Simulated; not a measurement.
**Geometry relaxation, with input and output: Si2N2H9F**

The run: geometry relaxation of Si2N2H9F. Method and program: RKS PBE-D4/def2-SVP.

The input holds or restrains some coordinates. It belongs to a series of runs on one base structure; here: pulled along the bonds that form and break, towards end A. Figures and captions count atoms from 1; the log counts them from 0 in places.

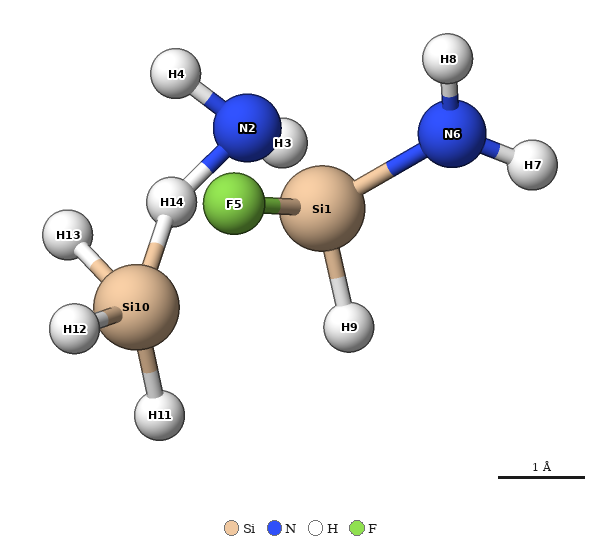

**Figure 1.** The starting structure (ball-and-stick view, seen at a tilt; atoms are numbered from 1 in the order of the input).

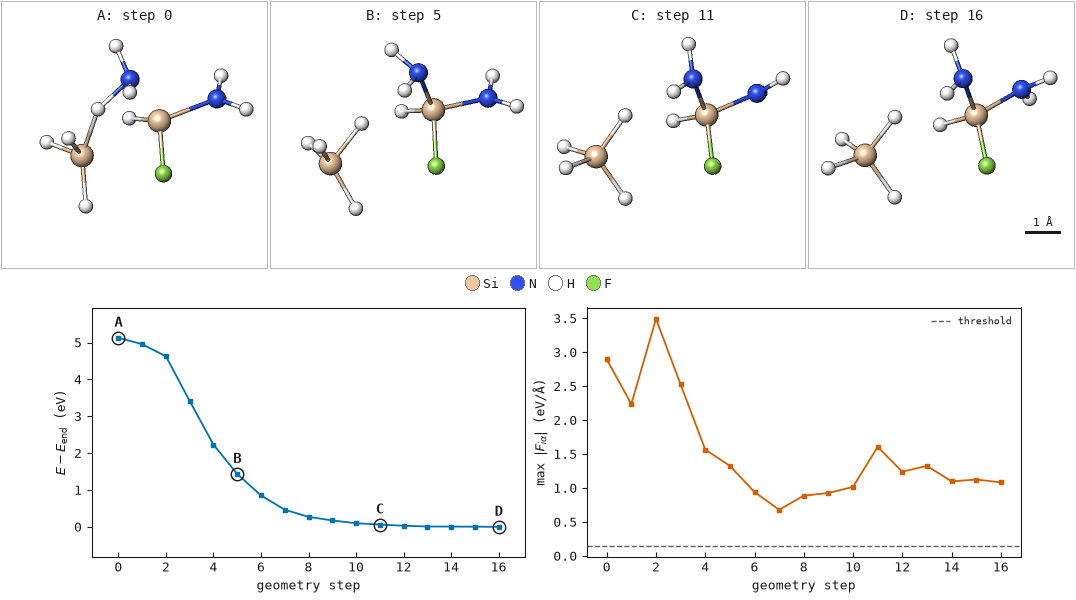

**Figure 2.** Frames of the restrained relaxation (ball-and-stick view, seen at a tilt) above the curves, on which the letters mark them (the first geometry is step 0 here and step 1 in the log).

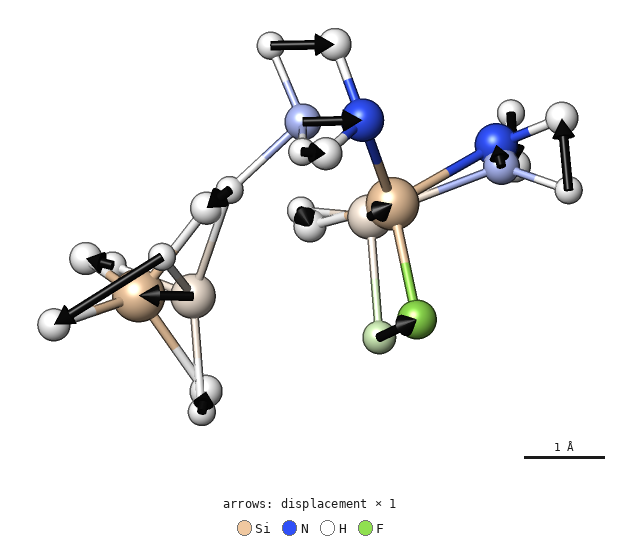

**Figure 3.** Start (faint) and end (solid) with the displacements as black arrows, at true length (ball-and-stick view, seen at a tilt). The two geometries are laid on each other by the best rigid fit. Over 16 geometry steps the energy falls by 5.129 eV. The largest force component goes from 2.9 to 1.1 eV/Å. The atom that moves furthest after the best rigid fit is H13 (1.61 Å). By element the largest moves are H 1.61 Å, N 0.75 Å, F 0.73 Å, Si 0.70 Å. Among the contacts that change: N2–H14 1.262 → 2.276 Å, Si1–N2 2.170 → 1.780 Å, Si10–H14 1.642 → 1.481 Å, Si1–N6 1.819 → 1.716 Å. Among the angles that change: H13–Si10–H14 48.5° → 111.0°, H12–Si10–H14 140.7° → 109.7°, H3–N2–H4 120.0° → 111.3°. (Atoms are counted from 1 in the order of the input.)

The input that produced these results follows, with the program's output.

### Input file
```yaml
crystal:
  periodic: [false, false, false]
  atoms:
    - { symbol: Si, position_ang: [0.0, 0.0, 0.0] }
    - { symbol: "N", position_ang: [0.0, 0.0, 2.17] }
    - { symbol: H, position_ang: [-0.877, -0.2713, 2.7] }
    - { symbol: H, position_ang: [0.877, 0.2713, 2.7] }
    - { symbol: F, position_ang: [1.4994, 0.0, -0.5295] }
    - { symbol: "N", position_ang: [-0.8572, 1.4851, -0.6061] }
    - { symbol: H, position_ang: [-1.8773, 1.43, -0.8888] }
    - { symbol: H, position_ang: [-0.3367, 2.4058, -0.6766] }
    - { symbol: H, position_ang: [-0.6877, -1.1914, -0.4862] }
    - { symbol: Si, position_ang: [1.3153, -1.9973, 0.7946] }
    - { symbol: H, position_ang: [0.4966, -3.1999, 0.6724] }
    - { symbol: H, position_ang: [2.5185, -2.1437, -0.0193] }
    - { symbol: H, position_ang: [1.6939, -1.807, 2.1918] }
    - { symbol: H, position_ang: [0.6855, -1.0409, 1.9718] }
basis:
  gaussian: { orbitals: def2-SVP }
hamiltonian:
  xc: pbe
  dispersion: d4
relax:
  f_tol: 0.15
  max_steps: 25
  restrain:
    - { distance: [0, 9], at: 3.42, k: 30.0 }
    - { distance: [13, 1], at: 2.26, k: 30.0 }
    - { distance: [0, 1], at: 1.82, k: 30.0 }
    - { distance: [13, 9], at: 1.46, k: 30.0 }
```

Launch command:
```bash
dft run input.yaml --threads 4 --pin off --max-ram 5120MiB --backend cpu --events-out ev --progress --plain --runs-dir out
```

### The program's output
```
The last accepted step is kept in [file] (removed where the run ends without a failure and the disk answers)
Engine: dft, aarch64-unknown-linux-gnu
Functional definition: PBE
  parameter kappa = 0.804
  parameter beta = 0.06672455060314922
  exchange = pbe_x(kappa = kappa, mu = beta*pi^2/3)
  correlation = pbe_c(beta = beta)
1406 factors; their error is unknown
mean field evaluation 1: about -21558.9254 eV, gradient 8.0e1 eV
mean field evaluation 2: about -21519.9731 eV, gradient 1.4e2 eV
mean field evaluation 4: about -21571.5630 eV, gradient 1.3e1 eV
mean field evaluation 8: about -21571.9004 eV, gradient 1.4e-1 eV
mean field evaluation 16: about -21571.8029 eV, gradient 2.5e-3 eV
mean field -21571.80294072 eV, -792.7491361783 hartree, gradient 4.9e-5 eV, S^2 0.000000; 0 other end points of the search recorded, 0 dependent functions left out
the calculation of the forces begins
reference -21571.80298407 eV, -792.7491377712 hartree; 30, 30 occupied and 93, 93 virtual orbitals, 1406 factors
relax step   1: F+E_penalty+E_count = -21572.11296196 eV  Δ(F+E_penalty+E_count) = +0.000e0 eV  max|allowed force component| = 2.896e0 eV/Å  E_restraint = 29.42466622 eV  max|allowed force component, restraints' pulls added| = 2.596e1 eV/Å  Δτ_max = 0.0000 Å  (30 SCF iters, accepted)
  distance Si 0 - Si 9 = 2.5200 Å
  distance H 13 - N 1 = 1.2620 Å
  distance Si 0 - N 1 = 2.1700 Å
  distance H 13 - Si 9 = 1.6423 Å
these checks for a lower state are left out or cut short: starts, cluster_reference, orbital_swaps, neighbouring_geometries, increment
1406 factors; their error is unknown
mean field -21571.97980327 eV, -792.7556357570 hartree, gradient 2.2e-5 eV, S^2 0.000000; 0 other end points of the search recorded, 0 dependent functions left out
[... from here on the field's lines of each further geometry are left out, up to the last ...]
relax step   2: F+E_penalty+E_count = -21572.28766812 eV  Δ(F+E_penalty+E_count) = -1.747e-1 eV  max|allowed force component| = 2.237e0 eV/Å  E_restraint = 13.57504644 eV  max|allowed force component, restraints' pulls added| = 1.807e1 eV/Å  Δτ_max = 0.1948 Å  (35 SCF iters, accepted)
relax step   3: F+E_penalty+E_count = -21572.61643088 eV  Δ(F+E_penalty+E_count) = -3.288e-1 eV  max|allowed force component| = 3.492e0 eV/Å  E_restraint = 3.57873445 eV  max|allowed force component, restraints' pulls added| = 8.394e0 eV/Å  Δτ_max = 0.1948 Å  (35 SCF iters, accepted)
relax step   4: F+E_penalty+E_count = -21573.82897209 eV  Δ(F+E_penalty+E_count) = -1.213e0 eV  max|allowed force component| = 2.526e0 eV/Å  E_restraint = 0.30145725 eV  max|allowed force component, restraints' pulls added| = 2.548e0 eV/Å  Δτ_max = 0.1949 Å  (35 SCF iters, accepted)
relax step   5: F+E_penalty+E_count = -21575.01154148 eV  Δ(F+E_penalty+E_count) = -1.183e0 eV  max|allowed force component| = 1.567e0 eV/Å  E_restraint = 0.04816037 eV  max|allowed force component, restraints' pulls added| = 1.853e0 eV/Å  Δτ_max = 0.1950 Å  (30 SCF iters, accepted)
relax step   6: F+E_penalty+E_count = -21575.80821443 eV  Δ(F+E_penalty+E_count) = -7.967e-1 eV  max|allowed force component| = 1.327e0 eV/Å  E_restraint = 0.01670483 eV  max|allowed force component, restraints' pulls added| = 1.327e0 eV/Å  Δτ_max = 0.1972 Å  (29 SCF iters, accepted)
relax step   7: F+E_penalty+E_count = -21576.38972807 eV  Δ(F+E_penalty+E_count) = -5.815e-1 eV  max|allowed force component| = 9.412e-1 eV/Å  E_restraint = 0.00805223 eV  max|allowed force component, restraints' pulls added| = 9.412e-1 eV/Å  Δτ_max = 0.1958 Å  (28 SCF iters, accepted)
relax step   8: F+E_penalty+E_count = -21576.77788936 eV  Δ(F+E_penalty+E_count) = -3.882e-1 eV  max|allowed force component| = 6.804e-1 eV/Å  E_restraint = 0.00720292 eV  max|allowed force component, restraints' pulls added| = 5.233e-1 eV/Å  Δτ_max = 0.2000 Å  (28 SCF iters, accepted)
relax step   9: F+E_penalty+E_count = -21576.97154634 eV  Δ(F+E_penalty+E_count) = -1.937e-1 eV  max|allowed force component| = 8.874e-1 eV/Å  E_restraint = 0.01839015 eV  max|allowed force component, restraints' pulls added| = 5.028e-1 eV/Å  Δτ_max = 0.1948 Å  (26 SCF iters, accepted)
relax step  10: F+E_penalty+E_count = -21577.06886008 eV  Δ(F+E_penalty+E_count) = -9.731e-2 eV  max|allowed force component| = 9.270e-1 eV/Å  E_restraint = 0.02487458 eV  max|allowed force component, restraints' pulls added| = 2.670e-1 eV/Å  Δτ_max = 0.2000 Å  (28 SCF iters, accepted)
relax step  11: F+E_penalty+E_count = -21577.14456731 eV  Δ(F+E_penalty+E_count) = -7.571e-2 eV  max|allowed force component| = 1.017e0 eV/Å  E_restraint = 0.03307025 eV  max|allowed force component, restraints' pulls added| = 2.789e-1 eV/Å  Δτ_max = 0.2000 Å  (28 SCF iters, accepted)
relax step  12: F+E_penalty+E_count = -21577.18088928 eV  Δ(F+E_penalty+E_count) = -3.632e-2 eV  max|allowed force component| = 1.606e0 eV/Å  E_restraint = 0.04087027 eV  max|allowed force component, restraints' pulls added| = 1.606e0 eV/Å  Δτ_max = 0.1919 Å  (27 SCF iters, accepted)
relax step  13: F+E_penalty+E_count = -21577.21227621 eV  Δ(F+E_penalty+E_count) = -3.139e-2 eV  max|allowed force component| = 1.240e0 eV/Å  E_restraint = 0.03504047 eV  max|allowed force component, restraints' pulls added| = 3.263e-1 eV/Å  Δτ_max = 0.2000 Å  (35 SCF iters, accepted)
relax step  14: F+E_penalty+E_count = -21577.23390803 eV  Δ(F+E_penalty+E_count) = -2.163e-2 eV  max|allowed force component| = 1.327e0 eV/Å  E_restraint = 0.04177277 eV  max|allowed force component, restraints' pulls added| = 3.187e-1 eV/Å  Δτ_max = 0.2000 Å  (27 SCF iters, accepted)
relax step  15: F+E_penalty+E_count = -21577.23526137 eV  Δ(F+E_penalty+E_count) = -1.353e-3 eV  max|allowed force component| = 1.098e0 eV/Å  E_restraint = 0.03381720 eV  max|allowed force component, restraints' pulls added| = 2.747e-1 eV/Å  Δτ_max = 0.1454 Å  (28 SCF iters, accepted)
relax step  16: F+E_penalty+E_count = -21577.23883324 eV  Δ(F+E_penalty+E_count) = -3.572e-3 eV  max|allowed force component| = 1.125e0 eV/Å  E_restraint = 0.03572040 eV  max|allowed force component, restraints' pulls added| = 2.066e-1 eV/Å  Δτ_max = 0.2000 Å  (28 SCF iters, accepted)
the calculation of the forces begins
reference -21576.94802771 eV, -792.9382146376 hartree; 30, 30 occupied and 93, 93 virtual orbitals, 1406 factors
relax step  17: F+E_penalty+E_count = -21577.24226590 eV  Δ(F+E_penalty+E_count) = -3.433e-3 eV  max|allowed force component| = 1.084e0 eV/Å  E_restraint = 0.03589780 eV  max|allowed force component, restraints' pulls added| = 1.496e-1 eV/Å  Δτ_max = 0.1170 Å  (27 SCF iters, accepted)
  distance Si 0 - Si 9 = 3.4301 Å
  distance H 13 - N 1 = 2.2765 Å
  distance Si 0 - N 1 = 1.7800 Å
  distance H 13 - Si 9 = 1.4805 Å
1406 factors; their error is unknown
mean field -21576.94798440 eV, -792.9382130460 hartree, gradient 1.2e-5 eV, S^2 0.000000; 1 other end points of the search recorded, 0 dependent functions left out
the calculation of the forces begins
reference -21576.94802771 eV, -792.9382146376 hartree; 30, 30 occupied and 93, 93 virtual orbitals, 1406 factors
Total energy: -21577.24230920 eV, -792.9490292831 hartree
Atom 0 at    -0.003419     0.377813     0.175546 Å, force    -0.175156     0.440306     1.051492 eV/Å
Atom 1 at    -0.070563     0.703253     1.924255 Å, force    -0.230064     0.143648    -1.083953 eV/Å
Atom 2 at    -0.928183     0.479893     2.442041 Å, force     0.149641     0.044021    -0.091630 eV/Å
Atom 3 at     0.761443     0.502912     2.481181 Å, force    -0.017841     0.004386     0.011101 eV/Å
Atom 4 at     1.572359     0.676951    -0.195821 Å, force    -0.032321     0.018173     0.016425 eV/Å
Atom 5 at    -1.174517     1.397437    -0.555066 Å, force    -0.029169     0.046863    -0.073755 eV/Å
Atom 6 at    -1.507307     1.214883    -1.505953 Å, force     0.032575     0.018033     0.086714 eV/Å
Atom 7 at    -1.224722     2.391306    -0.314566 Å, force     0.002081    -0.067597    -0.009919 eV/Å
Atom 8 at    -0.287191    -0.997761    -0.353590 Å, force    -0.018499     0.030327    -0.014688 eV/Å
Atom 9 at     1.466929    -2.551799     1.185995 Å, force     0.288698    -0.639448    -0.203420 eV/Å
Atom 10 at     0.421497    -3.541640     0.747544 Å, force     0.023208    -0.026425    -0.000934 eV/Å
Atom 11 at     2.234021    -2.079042    -0.014517 Å, force     0.034338    -0.027997     0.024746 eV/Å
Atom 12 at     2.406561    -3.228869     2.151753 Å, force    -0.020504     0.030255    -0.010497 eV/Å
Atom 13 at     0.783392    -1.404637     1.825298 Å, force    -0.006988    -0.014543     0.298317 eV/Å
Dipole moment:    -0.402810     0.177155     0.065547 e Å
```

### Trajectory as extended XYZ (Å, eV, eV/Å), 8 of the 17 frames kept, from step=1 to step=17
```
14
Properties=species:S:1:pos:R:3:forces:R:3 step=1 energy=-21572.11296
Si    0.0000    0.0000    0.0000   -2.2226  -0.1250   1.7213
N     0.0000    0.0000    2.1700    0.2290  -0.8183  -0.1166
H    -0.8770   -0.2713    2.7000    1.0921   0.9347   0.0606
H     0.8770    0.2713    2.7000   -1.5868   0.8114  -0.0127
F     1.4994    0.0000   -0.5295    2.5747   2.8956  -2.2583
N    -0.8572    1.4851   -0.6061    1.0193  -0.8430   0.5034
H    -1.8773    1.4300   -0.8888    1.6255   0.3374   0.4075
H    -0.3367    2.4058   -0.6766   -1.1831  -1.1176   0.0457
H    -0.6877   -1.1914   -0.4862   -1.5605   0.2088  -0.4285
Si    1.3153   -1.9973    0.7946    0.4405  -1.7441  -1.9552
H     0.4966   -3.1999    0.6724   -0.3155  -1.1782   0.3609
H     2.5185   -2.1437   -0.0193    0.8989  -0.3841  -0.1548
H     1.6939   -1.8070    2.1918    1.1352  -0.8924   1.5550
H     0.6855   -1.0409    1.9718   -2.1466   1.9149   0.2717
14
Properties=species:S:1:pos:R:3:forces:R:3 step=3 energy=-21572.61643
Si   -0.1400    0.2124    0.0994    1.4386  -3.4924   2.2773
N    -0.1498    0.3004    2.0613    1.0750   0.1223   0.7082
H    -0.8599   -0.2409    2.6748    1.0891   0.9812  -1.5262
H     0.8040    0.2766    2.6548   -2.4984   0.2219  -1.8541
F     1.4447    0.0547   -0.5091   -1.0915   1.2647   0.8142
N    -0.8678    1.5136   -0.6174   -0.4719   1.1591  -0.6577
H    -1.8587    1.4435   -0.8868    0.4854   0.5079  -0.0254
H    -0.3579    2.4040   -0.6799   -0.7124  -0.0061  -0.0997
H    -0.7004   -1.1497   -0.4656   -0.2469   1.2035   0.6627
Si    1.4941   -2.2903    0.9044    0.3339  -0.8826  -0.1810
H     0.4767   -3.2564    0.6810   -0.7428  -1.4069   0.1312
H     2.5608   -2.1491   -0.0372    0.8104   0.3695  -0.6469
H     1.7473   -1.8496    2.2621    2.0552  -1.6332   2.2567
H     0.8571   -1.3284    1.8524   -1.5239   1.5912  -1.8592
14
Properties=species:S:1:pos:R:3:forces:R:3 step=6 energy=-21575.80821
Si   -0.1832    0.2389    0.2226    0.8090  -0.1102   0.1038
N    -0.2262    0.5281    2.0125    0.2220  -0.2859  -0.5163
H    -0.8390   -0.1363    2.5151   -0.2050   0.1989  -0.2991
H     0.6754    0.3593    2.4871    0.0271   0.2363  -0.2916
F     1.3976    0.1857   -0.3497   -0.6404   0.4215   0.6817
N    -0.8860    1.5369   -0.6429    0.0412  -0.2189  -0.0866
H    -1.8647    1.4979   -0.9190   -0.0133   0.2864  -0.1147
H    -0.4261    2.4462   -0.6792   -0.3175   0.1511   0.0119
H    -0.7854   -1.0309   -0.3333   -0.3278   0.2270   0.3800
Si    1.6475   -2.5145    1.0451   -0.4691   0.7433   0.6121
H     0.5058   -3.4249    0.7176    0.4293  -0.6538   0.1135
H     2.5763   -2.1286   -0.0584    0.0652  -0.2129   0.0983
H     2.0629   -2.2205    2.4693    0.9104  -1.3274   0.0907
H     0.7954   -1.3968    1.5073   -0.5311   0.5446  -0.7838
14
Properties=species:S:1:pos:R:3:forces:R:3 step=8 energy=-21576.77789
Si   -0.1827    0.2857    0.1897   -0.0396   0.3454   0.5138
N    -0.2127    0.6095    1.9620    0.1320  -0.2021  -0.6804
H    -0.9050    0.0230    2.4532   -0.0828   0.2037  -0.1325
H     0.6762    0.3866    2.4307   -0.0074   0.1560  -0.1118
F     1.3931    0.2417   -0.2932    0.0150   0.1178   0.3212
N    -0.8671    1.5624   -0.7312    0.0329   0.3107  -0.0026
H    -1.8450    1.5181   -1.0142   -0.0726   0.0813  -0.0675
H    -0.5545    2.5260   -0.5420   -0.2537  -0.2674  -0.0524
H    -0.8558   -0.9836   -0.2517   -0.1277   0.1327   0.0543
Si    1.6046   -2.4802    1.1023    0.0563  -0.2662   0.3688
H     0.6995   -3.6371    0.7751    0.2981  -0.2340   0.0634
H     2.5489   -2.1570   -0.0154   -0.0424  -0.0481   0.0629
H     2.2900   -2.5374    2.4455    0.2991  -0.5233  -0.1610
H     0.6607   -1.4170    1.4832   -0.2072   0.1934  -0.1763
14
Properties=species:S:1:pos:R:3:forces:R:3 step=10 energy=-21577.06886
Si   -0.1252    0.3229    0.1683   -0.1925   0.7900   0.9270
N    -0.1372    0.6526    1.9269   -0.3463   0.0323  -0.8148
H    -0.9608    0.3214    2.4514    0.1851   0.1696  -0.1335
H     0.7073    0.4101    2.4525   -0.0167   0.0051  -0.0688
F     1.4805    0.3458   -0.1711    0.0299  -0.0373  -0.0378
N    -0.8841    1.5730   -0.7496   -0.2562   0.0992   0.1768
H    -1.7848    1.3988   -1.2074    0.1873  -0.0108   0.0055
H    -0.8174    2.5501   -0.4328    0.0082  -0.2670  -0.0709
H    -0.7747   -0.9589   -0.2593    0.0632   0.0200  -0.1276
Si    1.5422   -2.5204    1.1429    0.5387  -0.8083   0.1274
H     0.7735   -3.7660    0.7791    0.0346   0.0322   0.0096
H     2.3977   -2.0960   -0.0089   -0.0203  -0.0070  -0.0370
H     2.4326   -2.8245    2.3304   -0.0478  -0.0207  -0.1251
H     0.6008   -1.4683    1.5716   -0.1671   0.0026   0.1691
14
Properties=species:S:1:pos:R:3:forces:R:3 step=12 energy=-21577.18089
Si   -0.0223    0.3521    0.1587   -0.3549   0.8967   0.9573
N    -0.0727    0.6648    1.9072    0.0350   0.1152  -1.1167
H    -0.9626    0.6740    2.4021   -0.1263  -0.0158   0.0694
H     0.6979    0.3718    2.5111   -0.0644   0.0234  -0.0580
F     1.5806    0.5180   -0.1631    0.0211  -0.0926  -0.0657
N    -1.0247    1.5345   -0.5978   -0.2367  -1.6063  -0.7189
H    -1.6320    1.2591   -1.3937    0.4439   0.3708   0.5540
H    -1.1429    2.4737   -0.2771   -0.0986   0.8952   0.2454
H    -0.4662   -0.9657   -0.4229    0.0893   0.1076   0.0426
Si    1.4839   -2.5670    1.1662    0.6120  -0.7802  -0.0372
H     0.6614   -3.7785    0.8119   -0.0534   0.0648   0.0023
H     2.2409   -2.1162   -0.0517   -0.0575   0.0049   0.0603
H     2.4792   -2.9908    2.2277   -0.0787   0.0638  -0.0950
H     0.6297   -1.4891    1.7155   -0.1309  -0.0474   0.1601
14
Properties=species:S:1:pos:R:3:forces:R:3 step=15 energy=-21577.23526
Si   -0.0289    0.3611    0.1707   -0.0594   0.4343   1.0980
N    -0.0951    0.6597    1.9221    0.2140   0.1751  -1.0236
H    -0.9715    0.5388    2.4303   -0.0565  -0.0109   0.0157
H     0.7184    0.4222    2.5039   -0.2747   0.0947  -0.1957
F     1.5652    0.5956   -0.1850   -0.1393   0.0197   0.0323
N    -1.1496    1.4354   -0.5574   -0.0833   0.1069  -0.1553
H    -1.5031    1.2555   -1.5026    0.0589   0.0082   0.1280
H    -1.1477    2.4358   -0.3396    0.0069  -0.0746   0.0200
H    -0.3778   -0.9851   -0.3904    0.0200  -0.0341   0.0272
Si    1.4871   -2.5433    1.1904    0.3744  -0.7229  -0.2125
H     0.4788   -3.5941    0.8078    0.0094   0.0031   0.0167
H     2.1821   -2.0591   -0.0473    0.0306  -0.0169   0.0221
H     2.4972   -3.1554    2.1262   -0.0021  -0.0038  -0.0126
H     0.7954   -1.4265    1.8649   -0.0987   0.0212   0.2398
14
Properties=species:S:1:pos:R:3:forces:R:3 step=17 energy=-21577.24227
Si   -0.0034    0.3778    0.1755   -0.1752   0.4403   1.0515
N    -0.0706    0.7033    1.9243   -0.2301   0.1436  -1.0840
H    -0.9282    0.4799    2.4420    0.1496   0.0440  -0.0916
H     0.7614    0.5029    2.4812   -0.0178   0.0044   0.0111
F     1.5724    0.6770   -0.1958   -0.0323   0.0182   0.0164
N    -1.1745    1.3974   -0.5551   -0.0292   0.0469  -0.0738
H    -1.5073    1.2149   -1.5060    0.0326   0.0180   0.0867
H    -1.2247    2.3913   -0.3146    0.0021  -0.0676  -0.0099
H    -0.2872   -0.9978   -0.3536   -0.0185   0.0303  -0.0147
Si    1.4669   -2.5518    1.1860    0.2887  -0.6394  -0.2034
H     0.4215   -3.5416    0.7475    0.0232  -0.0264  -0.0009
H     2.2340   -2.0790   -0.0145    0.0343  -0.0280   0.0247
H     2.4066   -3.2289    2.1518   -0.0205   0.0303  -0.0105
H     0.7834   -1.4046    1.8253   -0.0070  -0.0145   0.2983
```

### Summary

```tsv
quantity	value
outcome	converged under the restraints of the input
total energy	−21577.2423 eV
mean-field energy	−21576.9480 eV
largest force (length of the vector) at the end, held atoms and coordinates included	1.153 eV/Å
hardware	4 threads of Arm Neoverse V2, 24 GiB of memory available, shared host
wall time	23 s (CPU time 86 s)
peak memory	0.17 GiB
```
